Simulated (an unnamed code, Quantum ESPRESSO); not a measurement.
# Complex bands of MgSe, rock salt type, lattice constant set to 5.427 Å, part 2 of 4

Aim: how fast states decay in the gap of MgSe, rock salt type, lattice constant set to 5.427 Å.

Quantum ESPRESSO 7.5; plane-wave DFT, LDA, GBRV ultrasoft pseudopotentials; cross-check by the unnamed code with PAW datasets.

So far. Step 2 (SCF with pw.x): The run needed 7 iterations to bring the estimated error under 1e-09 Ry.

The structure was built from a prototype and need not be the compound's stable phase.

## (3) Complex band structure

Level of this step: complex band structure by pwcond; plane-wave DFT, LDA, GBRV ultrasoft pseudopotentials (Quantum ESPRESSO).

ikind = 0 solves one period of the crystal for all kz, real and complex, at each energy and k across. ewind and epsproj trim the two-dimensional plane-wave basis; nz1 sets the subslabs.

cbs.in

```
&inputcond
  outdir = './out'
  prefixl = 'scf'
  band_file = 'cbs'
  ikind = 0
  ewind = 4.0
  epsproj = 1e-05
  nz1 = 7
  energy0 = 7.44
  denergy = -0.24
/
4
  0.00000000 0.00000000 1.00000000
  0.50000000 0.00000000 1.00000000
  0.50000000 0.50000000 1.00000000
  0.25000000 0.00000000 1.00000000
40
```

Command:

```console
$ OMP_NUM_THREADS=1 mpirun -n 2 pwcond.x -in cbs.in > cbs.out
```

The log of the run:

```text
[banner, memory and clock lines left out]
Program PWCOND v.7.5 starts

          URL

     ./out/scf.save/

     IMPORTANT: XC functional enforced from input :
     Exchange-correlation= PZ
                           (   1   1   0   0   0   0   0)
     Any further DFT definition will be discarded
     Please, verify this is what you really want

     Reading collected, re-writing distributed wavefunctions

===== INPUT FILE containing the left lead =====

     GEOMETRY:

     lattice parameter (alat)  =       7.2518  a.u.
     the volume                =     539.3194 (a.u.)^3
     the cross section         =      52.5881 (a.u.)^2
     l of the unit cell        =       1.4142 (alat)
     number of atoms/cell      =            4
     number of atomic types    =            2

     crystal axes: (cart. coord. in units of alat)
               a(1) = (  1.0000  0.0000  0.0000 )
               a(2) = (  0.0000  1.0000  0.0000 )
               a(3) = (  0.0000  0.0000  1.4142 )

   Cartesian axes

     site n.     atom                  positions (alat units)
          1        Mg     tau(  1)=(  0.0000  0.0000  1.4142  )
          2        Se     tau(  2)=(  0.5000  0.5000  1.4142  )
          3        Mg     tau(  3)=(  0.5000  0.5000  0.7071  )
          4        Se     tau(  4)=(  0.0000  0.0000  0.7071  )

     nr1s                      =           30
     nr2s                      =           30
     nr3s                      =           45
     nr1sx                     =           30
     nr2sx                     =           30
     nr3sx                     =           45
     nr1                       =           36
     nr2                       =           36
     nr3                       =           48
     nr1x                      =           36
     nr2x                      =           36
     nr3x                      =           48

 _______________________________
  Radii of nonlocal spheres:

     type       ibeta     ang. mom.          radius (alat units)
       Mg         1         0                    0.2088
       Mg         2         0                    0.2088
       Mg         3         0                    0.2088
       Mg         4         1                    0.2088
       Mg         5         1                    0.2088
       Mg         6         2                    0.2088
       Mg         7         2                    0.2088
       Se         1         0                    0.2493
       Se         2         0                    0.2493
       Se         3         1                    0.2493
       Se         4         1                    0.2493
       Se         5         2                    0.2493
       Se         6         2                    0.2493
----- General information -----

----- Complex band structure calculation -----

     nrx                       =           30
     nry                       =           30
     nz1                       =            7

     energy0               =         7.4E+00
     denergy               =        -2.4E-01
     nenergy               =         40
     ecut2d                =         4.0E+01
     ewind                 =         4.0E+00
     epsproj               =         1.0E-05

     number of k_|| points=    4
                       cryst. coord.
        k(    1) = (   0.0000000   0.0000000), wk =   0.2500000
        k(    2) = (   0.5000000   0.0000000), wk =   0.2500000
        k(    3) = (   0.5000000   0.5000000), wk =   0.2500000
        k(    4) = (   0.2500000   0.0000000), wk =   0.2500000
----- Information about left lead -----

     nocros                   =           37
     noins                    =           37
     norb                     =          111
     norbf                    =          111
     nrz                      =           45

      iorb      type   ibeta   ang. mom.   m       position (alat)
        1        1       1        0        1   taunew(   1)=(  0.0000  0.0000  0.0000)
        2        1       2        0        1   taunew(   2)=(  0.0000  0.0000  0.0000)
        3        1       3        0        1   taunew(   3)=(  0.0000  0.0000  0.0000)
        4        1       4        1        1   taunew(   4)=(  0.0000  0.0000  0.0000)
        5        1       4        1        2   taunew(   5)=(  0.0000  0.0000  0.0000)
        6        1       4        1        3   taunew(   6)=(  0.0000  0.0000  0.0000)
        7        1       5        1        1   taunew(   7)=(  0.0000  0.0000  0.0000)
        8        1       5        1        2   taunew(   8)=(  0.0000  0.0000  0.0000)
        9        1       5        1        3   taunew(   9)=(  0.0000  0.0000  0.0000)
       10        1       6        2        1   taunew(  10)=(  0.0000  0.0000  0.0000)
       11        1       6        2        2   taunew(  11)=(  0.0000  0.0000  0.0000)
       12        1       6        2        3   taunew(  12)=(  0.0000  0.0000  0.0000)
       13        1       6        2        4   taunew(  13)=(  0.0000  0.0000  0.0000)
       14        1       6        2        5   taunew(  14)=(  0.0000  0.0000  0.0000)
       15        1       7        2        1   taunew(  15)=(  0.0000  0.0000  0.0000)
       16        1       7        2        2   taunew(  16)=(  0.0000  0.0000  0.0000)
       17        1       7        2        3   taunew(  17)=(  0.0000  0.0000  0.0000)
       18        1       7        2        4   taunew(  18)=(  0.0000  0.0000  0.0000)
       19        1       7        2        5   taunew(  19)=(  0.0000  0.0000  0.0000)
       20        2       1        0        1   taunew(  20)=(  0.5000  0.5000  0.0000)
       21        2       2        0        1   taunew(  21)=(  0.5000  0.5000  0.0000)
       22        2       3        1        1   taunew(  22)=(  0.5000  0.5000  0.0000)
       23        2       3        1        2   taunew(  23)=(  0.5000  0.5000  0.0000)
       24        2       3        1        3   taunew(  24)=(  0.5000  0.5000  0.0000)
       25        2       4        1        1   taunew(  25)=(  0.5000  0.5000  0.0000)
       26        2       4        1        2   taunew(  26)=(  0.5000  0.5000  0.0000)
       27        2       4        1        3   taunew(  27)=(  0.5000  0.5000  0.0000)
       28        2       5        2        1   taunew(  28)=(  0.5000  0.5000  0.0000)
       29        2       5        2        2   taunew(  29)=(  0.5000  0.5000  0.0000)
       30        2       5        2        3   taunew(  30)=(  0.5000  0.5000  0.0000)
       31        2       5        2        4   taunew(  31)=(  0.5000  0.5000  0.0000)
       32        2       5        2        5   taunew(  32)=(  0.5000  0.5000  0.0000)
       33        2       6        2        1   taunew(  33)=(  0.5000  0.5000  0.0000)
[...]
41        1       4        1        1   taunew(  41)=(  0.5000  0.5000  0.7071)
       42        1       4        1        2   taunew(  42)=(  0.5000  0.5000  0.7071)
       43        1       4        1        3   taunew(  43)=(  0.5000  0.5000  0.7071)
       44        1       5        1        1   taunew(  44)=(  0.5000  0.5000  0.7071)
       45        1       5        1        2   taunew(  45)=(  0.5000  0.5000  0.7071)
       46        1       5        1        3   taunew(  46)=(  0.5000  0.5000  0.7071)
       47        1       6        2        1   taunew(  47)=(  0.5000  0.5000  0.7071)
       48        1       6        2        2   taunew(  48)=(  0.5000  0.5000  0.7071)
       49        1       6        2        3   taunew(  49)=(  0.5000  0.5000  0.7071)
       50        1       6        2        4   taunew(  50)=(  0.5000  0.5000  0.7071)
       51        1       6        2        5   taunew(  51)=(  0.5000  0.5000  0.7071)
       52        1       7        2        1   taunew(  52)=(  0.5000  0.5000  0.7071)
       53        1       7        2        2   taunew(  53)=(  0.5000  0.5000  0.7071)
       54        1       7        2        3   taunew(  54)=(  0.5000  0.5000  0.7071)
       55        1       7        2        4   taunew(  55)=(  0.5000  0.5000  0.7071)
       56        1       7        2        5   taunew(  56)=(  0.5000  0.5000  0.7071)
       57        2       1        0        1   taunew(  57)=(  0.0000  0.0000  0.7071)
       58        2       2        0        1   taunew(  58)=(  0.0000  0.0000  0.7071)
       59        2       3        1        1   taunew(  59)=(  0.0000  0.0000  0.7071)
       60        2       3        1        2   taunew(  60)=(  0.0000  0.0000  0.7071)
       61        2       3        1        3   taunew(  61)=(  0.0000  0.0000  0.7071)
       62        2       4        1        1   taunew(  62)=(  0.0000  0.0000  0.7071)
       63        2       4        1        2   taunew(  63)=(  0.0000  0.0000  0.7071)
       64        2       4        1        3   taunew(  64)=(  0.0000  0.0000  0.7071)
       65        2       5        2        1   taunew(  65)=(  0.0000  0.0000  0.7071)
       66        2       5        2        2   taunew(  66)=(  0.0000  0.0000  0.7071)
       67        2       5        2        3   taunew(  67)=(  0.0000  0.0000  0.7071)
       68        2       5        2        4   taunew(  68)=(  0.0000  0.0000  0.7071)
       69        2       5        2        5   taunew(  69)=(  0.0000  0.0000  0.7071)
       70        2       6        2        1   taunew(  70)=(  0.0000  0.0000  0.7071)
       71        2       6        2        2   taunew(  71)=(  0.0000  0.0000  0.7071)
       72        2       6        2        3   taunew(  72)=(  0.0000  0.0000  0.7071)
       73        2       6        2        4   taunew(  73)=(  0.0000  0.0000  0.7071)
       74        2       6        2        5   taunew(  74)=(  0.0000  0.0000  0.7071)
       75        1       1        0        1   taunew(  75)=(  0.0000  0.0000  1.4142)
       76        1       2        0        1   taunew(  76)=(  0.0000  0.0000  1.4142)
       77        1       3        0        1   taunew(  77)=(  0.0000  0.0000  1.4142)
       78        1       4        1        1   taunew(  78)=(  0.0000  0.0000  1.4142)
       79        1       4        1        2   taunew(  79)=(  0.0000  0.0000  1.4142)
       80        1       4        1        3   taunew(  80)=(  0.0000  0.0000  1.4142)
       81        1       5        1        1   taunew(  81)=(  0.0000  0.0000  1.4142)
       82        1       5        1        2   taunew(  82)=(  0.0000  0.0000  1.4142)
       83        1       5        1        3   taunew(  83)=(  0.0000  0.0000  1.4142)
       84        1       6        2        1   taunew(  84)=(  0.0000  0.0000  1.4142)
       85        1       6        2        2   taunew(  85)=(  0.0000  0.0000  1.4142)
       86        1       6        2        3   taunew(  86)=(  0.0000  0.0000  1.4142)
       87        1       6        2        4   taunew(  87)=(  0.0000  0.0000  1.4142)
       88        1       6        2        5   taunew(  88)=(  0.0000  0.0000  1.4142)
       89        1       7        2        1   taunew(  89)=(  0.0000  0.0000  1.4142)
       90        1       7        2        2   taunew(  90)=(  0.0000  0.0000  1.4142)
       91        1       7        2        3   taunew(  91)=(  0.0000  0.0000  1.4142)
       92        1       7        2        4   taunew(  92)=(  0.0000  0.0000  1.4142)
       93        1       7        2        5   taunew(  93)=(  0.0000  0.0000  1.4142)
       94        2       1        0        1   taunew(  94)=(  0.5000  0.5000  1.4142)
       95        2       2        0        1   taunew(  95)=(  0.5000  0.5000  1.4142)
       96        2       3        1        1   taunew(  96)=(  0.5000  0.5000  1.4142)
       97        2       3        1        2   taunew(  97)=(  0.5000  0.5000  1.4142)
       98        2       3        1        3   taunew(  98)=(  0.5000  0.5000  1.4142)
       99        2       4        1        1   taunew(  99)=(  0.5000  0.5000  1.4142)
      100        2       4        1        2   taunew( 100)=(  0.5000  0.5000  1.4142)
      101        2       4        1        3   taunew( 101)=(  0.5000  0.5000  1.4142)
      102        2       5        2        1   taunew( 102)=(  0.5000  0.5000  1.4142)
      103        2       5        2        2   taunew( 103)=(  0.5000  0.5000  1.4142)
      104        2       5        2        3   taunew( 104)=(  0.5000  0.5000  1.4142)
      105        2       5        2        4   taunew( 105)=(  0.5000  0.5000  1.4142)
      106        2       5        2        5   taunew( 106)=(  0.5000  0.5000  1.4142)
      107        2       6        2        1   taunew( 107)=(  0.5000  0.5000  1.4142)
      108        2       6        2        2   taunew( 108)=(  0.5000  0.5000  1.4142)
      109        2       6        2        3   taunew( 109)=(  0.5000  0.5000  1.4142)
      110        2       6        2        4   taunew( 110)=(  0.5000  0.5000  1.4142)
      111        2       6        2        5   taunew( 111)=(  0.5000  0.5000  1.4142)
 ngper, shell number =          177          27
 ngper, n2d =          177          86
---  E-Ef =    7.4400000  k =    0.0000000   0.0000000
---  ie =          1  ik =          1
 Nchannels of the left tip =            4
 Right moving states:
   k1(2pi/a)   k2(2pi/a)   E-Ef (eV)
   0.0772410   0.0000000   7.4400000
   0.0772410   0.0000000   7.4400000
  -0.2582783  -0.0000000   7.4400000
  -0.4915342  -0.0000000   7.4400000
 Left moving states:
   k1(2pi/a)   k2(2pi/a)   E-Ef (eV)
  -0.0772410  -0.0000000   7.4400000
  -0.0772410  -0.0000000   7.4400000
   0.2582783  -0.0000000   7.4400000
   0.4915342   0.0000000   7.4400000

---  E-Ef =    7.2000000  k =    0.0000000   0.0000000
---  ie =          2  ik =          1
 Nchannels of the left tip =            3
 Right moving states:
   k1(2pi/a)   k2(2pi/a)   E-Ef (eV)
  -0.0863749  -0.0000000   7.2000000
  -0.2847980  -0.0000000   7.2000000
   0.4804326  -0.0000000   7.2000000
 Left moving states:
   k1(2pi/a)   k2(2pi/a)   E-Ef (eV)
   0.0863749   0.0000000   7.2000000
   0.2847980  -0.0000000   7.2000000
  -0.4804326   0.0000000   7.2000000
[... further energies and points left out ...]
---  E-Ef =   -1.6800000  k =    0.2500000   0.0000000
---  ie =         39  ik =          4
 Nchannels of the left tip =            1
 Right moving states:
   k1(2pi/a)   k2(2pi/a)   E-Ef (eV)
   0.3710697   0.0000000  -1.6800000
 Left moving states:
   k1(2pi/a)   k2(2pi/a)   E-Ef (eV)
  -0.3710697   0.0000000  -1.6800000

---  E-Ef =   -1.9200000  k =    0.2500000   0.0000000
---  ie =         40  ik =          4
 Nchannels of the left tip =            1
 Right moving states:
   k1(2pi/a)   k2(2pi/a)   E-Ef (eV)
   0.3291948   0.0000000  -1.9200000
 Left moving states:
   k1(2pi/a)   k2(2pi/a)   E-Ef (eV)
  -0.3291948   0.0000000  -1.9200000

Note: The following floating-point exceptions are signalling: IEEE_UNDERFLOW_FLAG IEEE_DENORMAL
Note: The following floating-point exceptions are signalling: IEEE_UNDERFLOW_FLAG IEEE_DENORMAL
```

This step gave:

* peak of the smallest κ at the zone centre: 0.153 Å⁻¹
* energy of the peak at the zone centre: 1.2 eV
* peak of the smallest κ at (1/2, 0): 0.275 Å⁻¹
* peak of the smallest κ at (1/2, 1/2): 0.26 Å⁻¹
* peak of the smallest κ at (1/4, 0): 0.295 Å⁻¹

K across = (0, 0) in the cell's reciprocal vectors; values within 0.0025 1/Å of each other count once, columns are sorted by size at each energy, a dash where no further value was kept. The Im kz of the slowest decaying states by energy, zero at the highest filled level of the SCF mesh:

```
energy (eV)  decay 1 (Å⁻¹)  decay 2 (Å⁻¹)  decay 3 (Å⁻¹)
      -1.92          0.194          0.634           1.26
      -1.44          0.594           1.20           1.78
      -0.72          0.527           1.12           1.74
      -0.24          0.475           1.06           1.71
       0.00          0.011          0.014          0.446
       0.24          0.094          0.212          0.414
       0.72          0.141          0.338          0.341
       1.44           0.15          0.171          0.428
       1.92          0.125           0.46          0.733
       2.40          0.047          0.478          0.636
       3.12          0.454          0.487           1.41
       3.60          0.268          0.483           1.36
       4.08          0.473           1.31           1.36
       4.80          0.083          0.443           1.23
       5.28          0.113          0.414           1.17
       5.76          0.116          0.376           1.11
       6.24          0.096          0.325           1.05
       6.96          0.205          0.948          0.994
       7.44          0.062          0.873          0.922
```

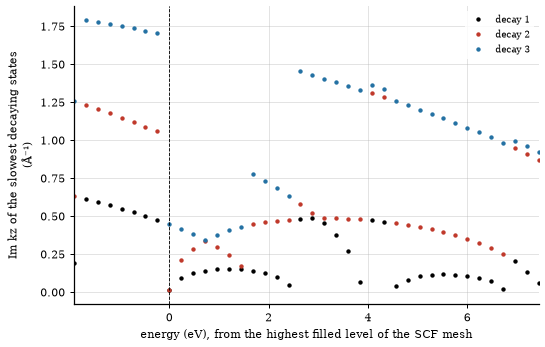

Im kz of the slowest decaying states, plotted against energy.

K across = (0, 0) in the cell's reciprocal vectors. Table of Re kz of states that move upwards by energy, zero at the highest filled level of the SCF mesh:

```
energy (eV)  channel 1 (Å⁻¹)  channel 2 (Å⁻¹)  channel 3 (Å⁻¹)  channel 4 (Å⁻¹)
      -0.96           -0.534           -0.534           -0.242                -
       0.00                -                -                -                -
       0.96                -                -                -                -
       1.92            0.178                -                -                -
       2.88            0.133            0.402                -                -
       4.08           -0.559            0.252            0.321                -
       5.04           -0.574                -                -                -
       6.00           -0.361                -                -                -
       6.96           -0.367           -0.164            0.518                -
```

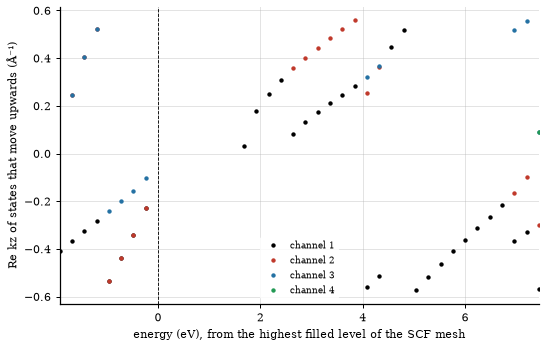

Re kz of states that move upwards, plotted against energy.

K across = (1/2, 0) in the cell's reciprocal vectors; values within 0.0025 1/Å of each other count once, columns are sorted by size at each energy, a dash where no further value was kept. The Im kz of the slowest decaying states by energy, zero at the highest filled level of the SCF mesh:

```
energy (eV)  decay 1 (Å⁻¹)  decay 2 (Å⁻¹)  decay 3 (Å⁻¹)
      -0.96          0.635           1.09           2.04
       0.00          0.194          0.661          0.991
       0.96          0.266          0.739          0.878
       1.92          0.271          0.724          0.756
       2.88          0.217          0.616          0.669
       4.08          0.383          0.555           1.63
       5.04          0.119          0.412           1.54
       6.00          0.074           1.45           2.21
       6.96          0.044          0.179           1.35
```

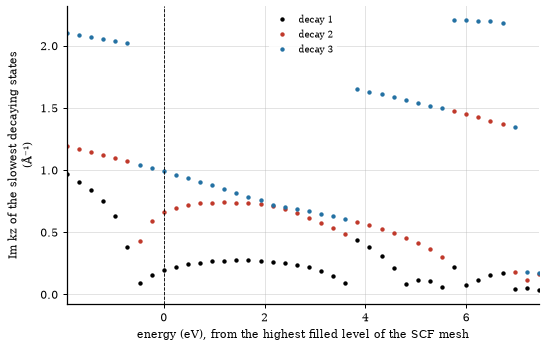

Im kz of the slowest decaying states against energy.

K across = (1/2, 1/2) in the cell's reciprocal vectors; values within 0.0025 1/Å of each other count once, columns are sorted by size at each energy, a dash where no further value was kept. The Im kz of the slowest decaying states by energy, zero at the highest filled level of the SCF mesh:

```
energy (eV)  decay 1 (Å⁻¹)  decay 2 (Å⁻¹)  decay 3 (Å⁻¹)
      -0.96          0.244          0.274           2.02
       0.00          0.256          0.336           1.96
       0.96          0.192          0.342           1.90
       1.92          0.311           1.83           2.00
       2.88          0.239           1.77           1.89
       4.08           1.68           1.73           1.85
       5.04          0.101           1.61           1.77
       6.00          0.111           1.49           1.54
       6.96           1.36           1.47           1.62
```

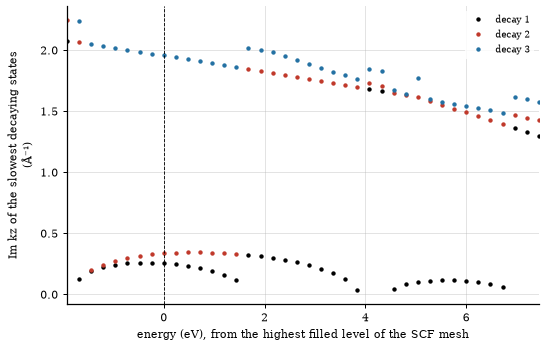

Im kz of the slowest decaying states, plotted against energy.

K across = (1/4, 0) in the cell's reciprocal vectors; values within 0.0025 1/Å of each other count once, columns are sorted by size at each energy, a dash where no further value was kept. Table of Im kz of the slowest decaying states by energy, zero at the highest filled level of the SCF mesh:

```
energy (eV)  decay 1 (Å⁻¹)  decay 2 (Å⁻¹)  decay 3 (Å⁻¹)
      -0.96          0.097          0.828           1.39
       0.00          0.162          0.707           1.28
       0.96          0.274          0.496          0.573
       1.92          0.295          0.408          0.633
       2.88           0.09          0.261          0.764
       4.08           0.67           0.86          0.904
       5.04          0.107          0.162          0.564
       6.00           0.15          0.345          0.413
       6.96          0.085          0.191          0.396
```

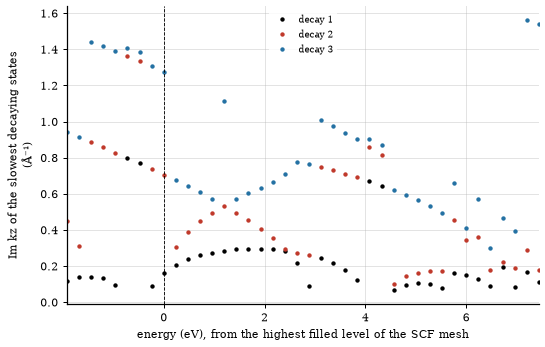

Im kz of the slowest decaying states, plotted against energy.

Routines nest. By routine:

```
     routine  calls
      PWCOND      1
scatter_forw    160
      compbs    160
    compbs_2    160
       local      4
        init      1
       poten      1
```

(Part 2 of 4 ends here.)

[Logs are printed without paths, hosts, clocks, repeated set-up lines and the standing remarks that a program may print on its own settings, such as how far it seeks lower states.]

[Hosts, paths, dates, database ids (printed as entryN), source tags and the programs' standing remarks are cut or masked in the printed files.]

[Maps of the electrostatic potential energy from the unnamed code leave out the sawtooth potential of an applied field or a dipole correction, so their vacuum need not be flat; planar profiles and work functions include it.]
